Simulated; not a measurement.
# Be2BH3: what a guessed cell relaxes into, part 2 of 3

The task: take a trial cell of Be2BH3 to zero force and stress.

DFT PBE, scalar-relativistic, plane waves, PAW. The steps go on from the part before.

**3. Coarse relaxation**

Contents of input.yaml:

```yaml
crystal:
  lattice:
    - [2.99159746, 0.0, 0.0]
    - [0.0, 2.99159746, 0.0]
    - [0.0, 0.0, 6.15651387]
  atoms:
    - { symbol: Be, position: [0.5, 0.5, 0.27722155] }
    - { symbol: Be, position: [0.5, 0.5, 0.72277845] }
    - { symbol: B, position: [0.0, 0.0, 0.5] }
    - { symbol: H, position: [0.0, 0.0, 0.84251901] }
    - { symbol: H, position: [0.0, 0.0, 0.15748099] }
    - { symbol: H, position: [0.0, 0.0, 0.0] }
basis:
  ecutwfc: 420
kpoints:
  mp_grid: { grid: [6, 6, 4] }
hamiltonian:
  xc: pbe
scf:
  occupations: { method: gaussian, width: 0.1 }
  lower_state_search: "off"
output:
  forces: true
  stress: true
  eigenvalues: true
relax:
  adjacent_minimum: "off"
  f_tol: 0.04
  max_steps: 70
  cell: { stress_tol: 0.4 }
```

Command:

```console
$ dft run input.yaml --threads 1 --pin off --max-ram 2048MiB --backend cpu --events-out ev --progress --plain --runs-dir out
```

The program printed:

```text
Warning: RAYON_NUM_THREADS=1 ignored (pool sized by the plan → 1); use --threads N
Engine: dft, aarch64-unknown-linux-gnu
Pseudopotentials: kind: paw
Pseudopotential: Be, paw, valence charge 2, recommended cutoff 420 eV (normal), Be.paw
Pseudopotential: B, paw, valence charge 3, recommended cutoff 420 eV (normal), B.paw
Pseudopotential: H, paw, valence charge 1, recommended cutoff 420 eV (normal), H.paw
Functional definition: PBE
  parameter kappa = 0.804
  parameter beta = 0.06672455060314922
  exchange = pbe_x(kappa = kappa, mu = beta*pi^2/3)
  correlation = pbe_c(beta = beta)
Crystal: 6 atoms, lattice volume = 55.099 Å³
Basis set: ecut = 420 eV, 1041 PW (Γ), exchange–correlation on 40×40×90 points (8 copies of the dense FFT grid, shifted against one another)
Bands: 11, of which v1, the nominal top of the filled ones, is band 5 counted from 1 (4 counted from 0)
Symmetry: 16 space group operations
Space group: P4/mmm (ITA 123), of the structure as read, at distance tolerance 3.8e-5 Å
k-points: 30 of 144
Non-local potential: Be, projectors of the file, l = 0: 2, l = 1: 2, l = 2: 1
Non-local potential: B, projectors of the file, l = 0: 2, l = 1: 2, l = 2: 1
Non-local potential: H, projectors of the file, l = 0: 2, l = 1: 1
PAW form: soft (Blöchl's): semilocal exchange-correlation on the pseudo side does not see the compensation charge
PAW one-centre angular grid: Be, 110 points (default); XC on 64 Gauss nodes
PAW one-centre angular grid: B, 110 points (default); XC on 64 Gauss nodes
PAW one-centre angular grid: H, 110 points (default); XC on 64 Gauss nodes
Initial density: superposition of atomic densities (neutral atoms: chi_scale 0, normalization atom), corrected by the library's trained network
Initial wavefunctions: pseudopotential atomic-orbital guess
Functional: x = pbe(κ = 0.804, μ = 0.2195149727645171), c = pbe(β = 0.06672455060314922)
SCF iter   1: F=—  HF=-381.890915 eV  |F-HF|=—  |Δ(HF+E_count)|=         —  Δρ=5.75e-3  dr2=2.66e-2  ethr=1.77e-3  ⟨swp⟩=5.4  Hψ=2119  notcnv=0  defer=1
preconditioner: auto → none  [metal: Δε(μ)=0.001 eV  Ē_g=8.375 eV  σ=0.100 eV  W_gap=0.01  n_scr=4 (ndim 8)  ℏωp=15.8 eV  f_vac=0.000  D(μ)=3.17/eV (n_scr^D=38)  sad-step TF]
SCF iter   2: F=—  HF=-381.887582 eV  |F-HF|=—  |Δ(HF+E_count)|=   3.33e-3  Δρ=3.58e-3  dr2=1.18e-2  ethr=2.66e-4  ⟨swp⟩=1.0  Hψ=570  notcnv=0  defer=1
SCF iter   3: F=—  HF=-381.885189 eV  |F-HF|=—  |Δ(HF+E_count)|=   2.39e-3  Δρ=3.49e-4  dr2=4.81e-5  ethr=1.18e-4  ⟨swp⟩=2.3  Hψ=424  notcnv=0  defer=1
SCF iter   4: F=—  HF=-381.885490 eV  |F-HF|=—  |Δ(HF+E_count)|=   3.01e-4  Δρ=2.02e-4  dr2=1.44e-4  ethr=4.81e-7  ⟨swp⟩=2.5  Hψ=424  notcnv=0  defer=1
SCF iter   5: F=—  HF=-381.885473 eV  |F-HF|=—  |Δ(HF+E_count)|=   1.66e-5  Δρ=4.86e-5  dr2=6.87e-6  ethr=4.81e-7  ⟨swp⟩=2.2  Hψ=360  notcnv=0  defer=1
SCF iter   6: F=-381.885472 eV  HF=-381.885472 eV  |F-HF|=2.21e-8  |Δ(HF+E_count)|=   7.69e-7  Δρ=6.20e-6  dr2=4.28e-8  ethr=1.00e-9  ⟨swp⟩=6.4  Hψ=1458  notcnv=0
SCF 1 converged in 6 iterations: F = -381.885472 eV  dr2 = 4.28e-8
relax step   1: F+E_penalty+E_count = -381.88547226 eV  Δ(F+E_penalty+E_count) = +0.000e0 eV  max|allowed force component| = 1.346e0 eV/Å  Δτ_max = 0.0000 Å  P = -17.738 GPa  Ω = 55.099 Å³  (6 SCF iters, dr2 threshold 1.00e-7 eV, accepted)
Crystal: 6 atoms, lattice volume = 48.710 Å³
Basis set: ecut = 420 eV, 961 PW (Γ), exchange–correlation on 40×40×90 points (8 copies of the dense FFT grid, shifted against one another)
Initial density: handed on by an earlier stage of this run
Initial wavefunctions: those handed on with the density
SCF iter   1: F=—  HF=-383.121775 eV  |F-HF|=—  |Δ(HF+E_count)|=         —  Δρ=1.42e-2  dr2=5.44e-1  ethr=3.10e-3  ⟨swp⟩=5.3  Hψ=2113  notcnv=0
preconditioner: auto → none  [metal: Δε(μ)=0.058 eV  Ē_g=9.206 eV  σ=0.100 eV  W_gap=0.30  n_scr=4 (ndim 8)  ℏωp=16.8 eV  f_vac=0.000  D(μ)=2.84/eV (n_scr^D=30)]
SCF iter   2: F=—  HF=-383.029382 eV  |F-HF|=—  |Δ(HF+E_count)|=   9.24e-2  Δρ=5.11e-3  dr2=7.49e-2  ethr=3.10e-3  ⟨swp⟩=2.0  Hψ=673  notcnv=0  defer=37
SCF iter   3: F=—  HF=-383.016737 eV  |F-HF|=—  |Δ(HF+E_count)|=   1.26e-2  Δρ=1.78e-3  dr2=2.95e-3  ethr=7.49e-4  ⟨swp⟩=2.2  Hψ=396  notcnv=0  defer=43
SCF iter   4: F=—  HF=-383.016225 eV  |F-HF|=—  |Δ(HF+E_count)|=   5.12e-4  Δρ=6.38e-4  dr2=4.38e-4  ethr=2.95e-5  ⟨swp⟩=1.8  Hψ=418  notcnv=0  defer=43
SCF iter   5: F=—  HF=-383.016192 eV  |F-HF|=—  |Δ(HF+E_count)|=   3.28e-5  Δρ=2.54e-4  dr2=7.61e-5  ethr=4.38e-6  ⟨swp⟩=1.0  Hψ=312  notcnv=0  defer=43
SCF iter   6: F=—  HF=-383.016181 eV  |F-HF|=—  |Δ(HF+E_count)|=   1.05e-5  Δρ=5.58e-5  dr2=5.78e-6  ethr=7.61e-7  ⟨swp⟩=1.1  Hψ=297  notcnv=0  defer=43
SCF iter   7: F=-383.016180 eV  HF=-383.016180 eV  |F-HF|=3.81e-8  |Δ(HF+E_count)|=   8.33e-7  Δρ=7.36e-6  dr2=5.75e-8  ethr=6.00e-9  ⟨swp⟩=8.2  Hψ=1805  notcnv=0
SCF 2 converged in 7 iterations: F = -383.016180 eV  dr2 = 5.75e-8
relax step   2: F+E_penalty+E_count = -383.01618040 eV  Δ(F+E_penalty+E_count) = -1.131e0 eV  max|allowed force component| = 1.441e0 eV/Å  Δτ_max = 0.1273 Å  P = -16.439 GPa  Ω = 48.710 Å³  energy of the carried Pulay correction = +6.199e-3 eV  (7 SCF iters, dr2 threshold 6.00e-7 eV, accepted)
Crystal: 6 atoms, lattice volume = 42.776 Å³
Basis set: ecut = 420 eV, 831 PW (Γ), exchange–correlation on 40×40×90 points (8 copies of the dense FFT grid, shifted against one another)
SCF iter   1: F=—  HF=-384.124077 eV  |F-HF|=—  |Δ(HF+E_count)|=         —  Δρ=2.67e-2  dr2=1.39e0  ethr=3.10e-3  ⟨swp⟩=5.9  Hψ=2293  notcnv=0  defer=1
preconditioner: auto → none  [metal: Δε(μ)=0.055 eV  Ē_g=10.345 eV  σ=0.100 eV  W_gap=0.30  n_scr=2 (ndim 8)  ℏωp=18.0 eV  f_vac=0.000  D(μ)=2.51/eV (n_scr^D=26)]
SCF iter   2: F=—  HF=-383.916520 eV  |F-HF|=—  |Δ(HF+E_count)|=   2.08e-1  Δρ=6.66e-3  dr2=9.81e-2  ethr=3.10e-3  ⟨swp⟩=2.1  Hψ=711  notcnv=0  defer=37
SCF iter   3: F=—  HF=-383.896561 eV  |F-HF|=—  |Δ(HF+E_count)|=   2.00e-2  Δρ=2.43e-3  dr2=2.26e-3  ethr=9.81e-4  ⟨swp⟩=2.0  Hψ=500  notcnv=0  defer=39
SCF iter   4: F=—  HF=-383.896023 eV  |F-HF|=—  |Δ(HF+E_count)|=   5.38e-4  Δρ=5.40e-4  dr2=3.29e-4  ethr=2.26e-5  ⟨swp⟩=2.1  Hψ=461  notcnv=0  defer=39
SCF iter   5: F=—  HF=-383.895857 eV  |F-HF|=—  |Δ(HF+E_count)|=   1.67e-4  Δρ=2.01e-4  dr2=4.13e-5  ethr=3.29e-6  ⟨swp⟩=1.3  Hψ=338  notcnv=0  defer=39
SCF iter   6: F=—  HF=-383.895850 eV  |F-HF|=—  |Δ(HF+E_count)|=   6.66e-6  Δρ=3.04e-5  dr2=1.14e-6  ethr=4.13e-7  ⟨swp⟩=2.4  Hψ=400  notcnv=0  defer=39
SCF iter   7: F=-383.895850 eV  HF=-383.895850 eV  |F-HF|=7.87e-8  |Δ(HF+E_count)|=   2.77e-7  Δρ=8.64e-6  dr2=9.74e-8  ethr=6.00e-9  ⟨swp⟩=8.6  Hψ=1692  notcnv=0
SCF 3 converged in 7 iterations: F = -383.895850 eV  dr2 = 9.74e-8
relax step   3: F+E_penalty+E_count = -383.89584972 eV  Δ(F+E_penalty+E_count) = -8.797e-1 eV  max|allowed force component| = 5.007e-2 eV/Å  Δτ_max = 0.1890 Å  P = -6.563 GPa  Ω = 42.776 Å³  energy of the carried Pulay correction = +1.269e-2 eV  (7 SCF iters, dr2 threshold 6.00e-7 eV, accepted)
[... from here on, the SCF cycles and remarks between the steps are left out ...]
relax step   4: F+E_penalty+E_count = -384.31722432 eV  Δ(F+E_penalty+E_count) = -4.214e-1 eV  max|allowed force component| = 2.473e-1 eV/Å  Δτ_max = 0.0390 Å  P = -0.332 GPa  Ω = 39.514 Å³  energy of the carried Pulay correction = +1.660e-2 eV  (6 SCF iters, dr2 threshold 6.00e-7 eV, accepted)
relax step   5: F+E_penalty+E_count = -384.60856017 eV  Δ(F+E_penalty+E_count) = -2.913e-1 eV  max|allowed force component| = 3.248e-1 eV/Å  Δτ_max = 0.0352 Å  P = +0.949 GPa  Ω = 38.270 Å³  energy of the carried Pulay correction = +1.816e-2 eV  (7 SCF iters, dr2 threshold 6.00e-7 eV, accepted)
relax step   6: F+E_penalty+E_count = -384.96114525 eV  Δ(F+E_penalty+E_count) = -3.526e-1 eV  max|allowed force component| = 3.018e-1 eV/Å  Δτ_max = 0.0580 Å  P = +1.312 GPa  Ω = 37.442 Å³  energy of the carried Pulay correction = +1.923e-2 eV  (6 SCF iters, dr2 threshold 6.00e-7 eV, accepted)
relax step   7: F+E_penalty+E_count = -385.27593732 eV  Δ(F+E_penalty+E_count) = -3.148e-1 eV  max|allowed force component| = 4.611e-1 eV/Å  Δτ_max = 0.0491 Å  P = +2.870 GPa  Ω = 36.320 Å³  energy of the carried Pulay correction = +2.070e-2 eV  (6 SCF iters, dr2 threshold 6.00e-7 eV, accepted)
relax step   8: F+E_penalty+E_count = -385.62360449 eV  Δ(F+E_penalty+E_count) = -3.477e-1 eV  max|allowed force component| = 1.947e-1 eV/Å  Δτ_max = 0.0795 Å  P = +1.310 GPa  Ω = 35.348 Å³  energy of the carried Pulay correction = +2.201e-2 eV  (6 SCF iters, dr2 threshold 6.00e-7 eV, accepted)
relax step   9: F+E_penalty+E_count = -385.70830558 eV  Δ(F+E_penalty+E_count) = -8.470e-2 eV  max|allowed force component| = 5.648e-1 eV/Å  Δτ_max = 0.0487 Å  P = +1.690 GPa  Ω = 33.970 Å³  energy of the carried Pulay correction = +2.390e-2 eV  (6 SCF iters, dr2 threshold 6.00e-7 eV, accepted)
relax step  10: F+E_penalty+E_count = -385.69581719 eV  Δ(F+E_penalty+E_count) = +1.249e-2 eV  max|allowed force component| = 5.307e-1 eV/Å  Δτ_max = 0.0903 Å  P = +3.772 GPa  Ω = 34.286 Å³  energy of the carried Pulay correction = +2.346e-2 eV  (6 SCF iters, dr2 threshold 6.00e-7 eV, rejected (line search))
relax step  11: F+E_penalty+E_count = -385.75120246 eV  Δ(F+E_penalty+E_count) = -4.290e-2 eV  max|allowed force component| = 1.215e-1 eV/Å  Δτ_max = 0.0435 Å  P = +0.704 GPa  Ω = 34.826 Å³  energy of the carried Pulay correction = +2.272e-2 eV  (7 SCF iters, accepted)
relax step  12: F+E_penalty+E_count = -385.76103502 eV  Δ(F+E_penalty+E_count) = -9.833e-3 eV  max|allowed force component| = 9.498e-2 eV/Å  Δτ_max = 0.0218 Å  P = +0.128 GPa  Ω = 35.253 Å³  energy of the carried Pulay correction = +2.214e-2 eV  (6 SCF iters, dr2 threshold 6.00e-7 eV, accepted)
relax step  13: F+E_penalty+E_count = -385.76195522 eV  Δ(F+E_penalty+E_count) = -9.202e-4 eV  max|allowed force component| = 2.984e-2 eV/Å  Δτ_max = 0.0125 Å  P = +0.049 GPa  Ω = 35.337 Å³  energy of the carried Pulay correction = +2.202e-2 eV  (6 SCF iters, dr2 threshold 5.64e-7 eV, accepted)
relax step  14: F+E_penalty+E_count = -385.78212987 eV  Δ(F+E_penalty+E_count) = -2.017e-2 eV  max|allowed force component| = 2.044e-2 eV/Å  Δτ_max = 0.0000 Å  P = +0.327 GPa  Ω = 35.337 Å³  stress off target by 1.07e0 GPa  SCF on the basis re-selected at this cell (its energy is not comparable with the rows above)  (6 SCF iters)
relax step  15: F+E_penalty+E_count = -385.78304620 eV  Δ(F+E_penalty+E_count) = -9.163e-4 eV  max|allowed force component| = 1.381e-2 eV/Å  Δτ_max = 0.0050 Å  P = +0.008 GPa  Ω = 35.463 Å³  energy of the carried Pulay correction = -1.799e-4 eV  (6 SCF iters, dr2 threshold 6.00e-7 eV, accepted)
relax step  16: F+E_penalty+E_count = -385.78582842 eV  Δ(F+E_penalty+E_count) = -2.782e-3 eV  max|allowed force component| = 1.090e-2 eV/Å  Δτ_max = 0.0103 Å  P = -0.353 GPa  Ω = 35.571 Å³  energy of the carried Pulay correction = -3.008e-4 eV  (6 SCF iters, dr2 threshold 6.00e-7 eV, accepted)
relax step  17: F+E_penalty+E_count = -385.78460610 eV  Δ(F+E_penalty+E_count) = +1.222e-3 eV  max|allowed force component| = 2.192e-2 eV/Å  Δτ_max = 0.0111 Å  P = -0.175 GPa  Ω = 35.595 Å³  energy of the carried Pulay correction = -2.756e-4 eV  (6 SCF iters, dr2 threshold 6.00e-7 eV, rejected (line search))
relax step  18: F+E_penalty+E_count = -385.78662956 eV  Δ(F+E_penalty+E_count) = -8.011e-4 eV  max|allowed force component| = 5.945e-3 eV/Å  Δτ_max = 0.0032 Å  P = -0.150 GPa  Ω = 35.508 Å³  energy of the carried Pulay correction = -1.776e-4 eV  (6 SCF iters, accepted)
iter 1 solved again at ethr=2.67e-7 eV; its pass at ethr=3.10e-3 eV (dr2=2.67e-5 eV) is discarded
SCF iter   1: F=—  HF=-385.786885 eV  |F-HF|=—  |Δ(HF+E_count)|=         —  Δρ=1.66e-4  dr2=2.82e-7  ethr=2.67e-7  ⟨swp⟩=2.8  Hψ=3108  notcnv=0
preconditioner: auto → none  [metal: Δε(μ)=0.047 eV  Ē_g=11.953 eV  σ=0.100 eV  W_gap=0.26  n_scr=4 (ndim 8)  ℏωp=19.7 eV  f_vac=0.000  D(μ)=1.10/eV (n_scr^D=4)]
SCF iter   2: F=—  HF=-385.786942 eV  |F-HF|=—  |Δ(HF+E_count)|=   5.76e-5  Δρ=8.30e-5  dr2=7.16e-8  ethr=2.82e-9  ⟨swp⟩=2.1  Hψ=462  notcnv=0
iter 3 did not close the SCF: its close was put off for the readings that it lacked (scf_convergence_deferred on its scf_iter line)
SCF iter   3: F=-385.786952 eV  HF=-385.786952 eV  |F-HF|=1.06e-9  |Δ(HF+E_count)|=   9.51e-6  Δρ=1.78e-6  dr2=7.64e-10  ethr=7.16e-10  ⟨swp⟩=2.5  Hψ=460  notcnv=0
iter 4 did not close the SCF: its close was put off for the readings that it lacked (scf_convergence_deferred on its scf_iter line)
SCF iter   4: F=-385.786952 eV  HF=-385.786952 eV  |F-HF|=1.51e-10  |Δ(HF+E_count)|=   1.24e-9  Δρ=6.15e-7  dr2=7.66e-11  ethr=7.64e-12  ⟨swp⟩=2.2  Hψ=463  notcnv=0
iter 5 did not close the SCF: its close was put off for the readings that it lacked (scf_convergence_deferred on its scf_iter line)
SCF iter   5: F=-385.786952 eV  HF=-385.786952 eV  |F-HF|=2.17e-11  |Δ(HF+E_count)|=  1.62e-10  Δρ=2.00e-7  dr2=6.58e-12  ethr=1.00e-12  ⟨swp⟩=2.3  Hψ=425  notcnv=0
SCF iter   6: F=-385.786952 eV  HF=-385.786952 eV  |F-HF|=2.84e-13  |Δ(HF+E_count)|=  2.44e-11  Δρ=1.89e-8  dr2=3.48e-13  ethr=1.00e-12  ⟨swp⟩=1.5  Hψ=828  notcnv=0
SCF 19 converged in 6 iterations: F = -385.786952 eV  dr2 = 3.48e-13
relax step  19: F+E_penalty+E_count = -385.78695183 eV  Δ(F+E_penalty+E_count) = -3.223e-4 eV  max|allowed force component| = 5.989e-3 eV/Å  Δτ_max = 0.0000 Å  P = -0.136 GPa  Ω = 35.508 Å³  stress off target by 1.37e-1 GPa  SCF on the basis re-selected at this cell (its energy is not comparable with the rows above)  (6 SCF iters)
basis re-selected at this cell: Δ(F+E_penalty+E_count) = -3.223e-4 eV, ΔP = +0.013 GPa vs the last step (what re-selecting the basis moved, of the pressure what is left beyond the Pulay correction that the steps carried, after the strain that the cell walked since its last selection, with what the two solves' SCF thresholds leave and, on support functions, any second-order correction that the steps lacked; it is no measure of the basis error at this ecutwfc). This SCF's stress stands 1.37e-1 GPa from its target on what of the cell is left free (relax.cell.stress_tol is 4.00e-1 GPa) and its largest allowed force component is 5.99e-3 eV/Å (relax.f_tol is 4.00e-2 eV/Å): within both
SCF converged after 6 iterations
Free energy (F): -385.786952 eV
Harris-Foulkes:  -385.786952 eV  (|F-HF|=2.84e-13)
Internal energy: -385.781437 eV  (E = F + TS)
E sigma→0 (E₀):  -385.784194 eV
Entropy (-TS):   -0.005515 eV (-0.919 meV/atom)
Fermi energy:    6.735937 eV
--- Per-component energies (eV) ---
  E_band       = 0.413721
  E_kinetic    = 129.617671
  E_local      = -111.904288  (includes V_loc(G=0)·N_el)
  E_nonlocal   = 24.329173
  E_hartree    = 39.693213
  E_xc         = -98.066017
  E_vxc        = -113.983403  (∫ρ·V_xc dr)
  E_paw        = -198.893059  (= ΣΔE_a)
  E_vpaw       = -7.028560  (= ΣTr[D̂ρ^β])
  E_aug_tail   = -0.003292  (compensation charges beyond the density's cutoff)
  E_ewald      = -170.554837
  E_smearing   = -0.005515  (= −TS)
  E_closure    = 0.000000  (closes the sum)
  Σ components = -385.786952   (vs F -385.786952, Δ=0.00e0)
--- Forces (eV/Å), atoms counted from 1 ---
  atom   1  Be     0.00000000     0.00000000     0.00598936
  atom   2  Be     0.00000000     0.00000000    -0.00598936
  atom   3  B      0.00000000     0.00000000     0.00000000
  atom   4  H      0.00000000     0.00000000     0.00404646
  atom   5  H      0.00000000     0.00000000    -0.00404646
  atom   6  H      0.00000000     0.00000000     0.00000000
  max |Σ_I F_I| component: 8.67e-19 eV/Å
--- Stress (GPa, compression-positive) ---
       -0.137170       0.000000       0.000000
        0.000000      -0.137170       0.000000
        0.000000       0.000000      -0.134592
  P = ⅓ Tr σ = -0.1363 GPa (-1.363 kbar)
--- Band table (eV; the first three rows and the last of 30) ---
  k-point 0: bands = ["-8.6537", "-5.1226", "-3.9212", "0.2831", "2.7032", "10.6919", "14.0804", "14.0804", "14.4186", "20.8620", "20.8620"]
  k-point 1: bands = ["-8.6448", "-5.3636", "-3.3557", "-0.6632", "3.8022", "9.2898", "14.0805", "14.0805", "16.1166", "20.8555", "20.8555"]
  k-point 2: bands = ["-8.6358", "-5.5289", "-2.4852", "-1.7631", "4.9614", "7.9358", "14.0806", "14.0806", "18.6584", "19.2701", "20.8489"]
  k-point 29: bands = ["1.9864", "1.9864", "2.5853", "6.8485", "7.5661", "7.5661", "8.5949", "9.2519", "9.4355", "11.8502", "11.8502"]
--- Relaxed structure (17 steps of the walk, 15 accepted, 2 SCFs on fresh bases) ---
  F+E_penalty+E_count = -385.78695183 eV   max|allowed force component| = 5.989e-3 eV/Å   (the final SCF, on the basis selected at the relaxed cell)
  cell:  # Å, volume = 35.5076 Å³
    - [2.1220899093198375, -3.7048875756263206e-33, 0.0]
    - [-3.099235455983704e-33, 2.1220899093198375, 0.0]
    - [0.0, 0.0, 7.884861705685471]
  atoms:
    - { symbol: Be, position: [0.5, 0.5, 0.3222143919656885] }
    - { symbol: Be, position: [0.5, 0.5, 0.6777856080343115] }
    - { symbol: B, position: [-3.657934895844894e-35, -1.572906766120071e-35, 0.5] }
    - { symbol: H, position: [-2.95788725794344e-34, -4.012228575781174e-35, 0.8751793078437556] }
    - { symbol: H, position: [-3.565202945606489e-34, -4.137966813392571e-35, 0.1248206921562443] }
    - { symbol: H, position: [9.142217692995329e-35, -1.679784268089758e-35, -1.6436607616269973e-18] }
```

Run time: 23 s. Hardware: 1 thread of Arm Neoverse V2, shared host; peak memory 0.3 GiB.

Step by step:

| step | energy from step 1 (eV/cell) | largest force component (eV/Å) | pressure (GPa) | volume (Å³) |
| --- | --- | --- | --- | --- |
| 1 | 0.0000 | 1.3461 | -17.74 | 55.10 |
| 2 | -1.1307 | 1.4408 | -16.44 | 48.71 |
| 3 | -2.0104 | 0.0501 | -6.56 | 42.78 |
| 4 | -2.4318 | 0.2473 | -0.33 | 39.51 |
| 5 | -2.7231 | 0.3248 | 0.95 | 38.27 |
| 6 | -3.0757 | 0.3018 | 1.31 | 37.44 |
| 7 | -3.3905 | 0.4611 | 2.87 | 36.32 |
| 8 | -3.7381 | 0.1947 | 1.31 | 35.35 |
| 9 | -3.8228 | 0.5648 | 1.69 | 33.97 |
| 10 | -3.8103 | 0.5307 | 3.77 | 34.29 |
| 11 | -3.8657 | 0.1215 | 0.70 | 34.83 |
| 12 | -3.8756 | 0.0950 | 0.13 | 35.25 |
| 13 | -3.8765 | 0.0298 | 0.05 | 35.34 |
| 14 | -3.8967 | 0.0204 | 0.33 | 35.34 |
| 15 | -3.8976 | 0.0138 | 0.01 | 35.46 |
| 16 | -3.9004 | 0.0109 | -0.35 | 35.57 |
| 17 | -3.8991 | 0.0219 | -0.18 | 35.59 |
| 18 | -3.9012 | 0.0059 | -0.15 | 35.51 |
| 19 | -3.9015 | 0.0060 | -0.14 | 35.51 |

Step 1 is the start. Steps 14, 19 each repeat the geometry before them on a plane-wave basis chosen anew, so the energy can jump there without any move. Steps 10, 17 were tried and not accepted.

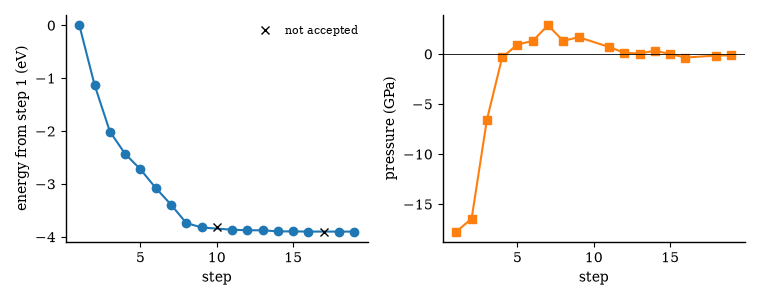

Energy and pressure along the relaxation.

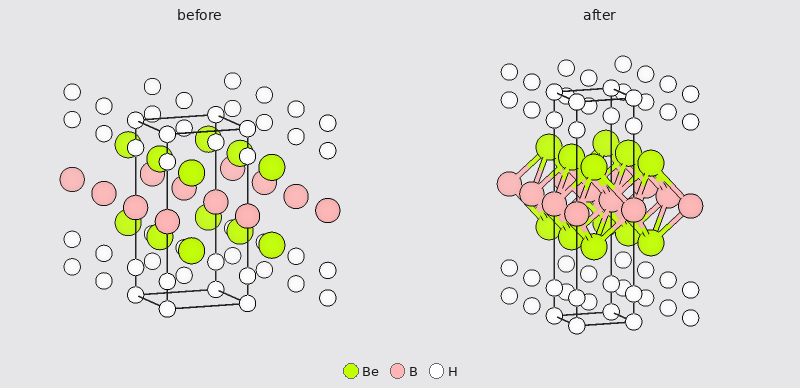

The structure before (left) and after (right) the relaxation, drawn at the same scale.

|  | before | after | change |
| --- | --- | --- | --- |
| a (Å) | 2.992 | 2.122 | -29.1 % |
| b (Å) | 2.992 | 2.122 | -29.1 % |
| c (Å) | 6.157 | 7.885 | +28.1 % |
| volume (Å³/atom) | 9.18 | 5.92 | -35.6 % |
| shortest distance (Å) | 0.970 | 0.984 | +1.5 % |
| space group (0.01 Å) | P4/mmm | P4/mmm | same |

The run keeps the 16 symmetry operations of the start, so it could not have lowered the symmetry.

[end of part 2 of 3]
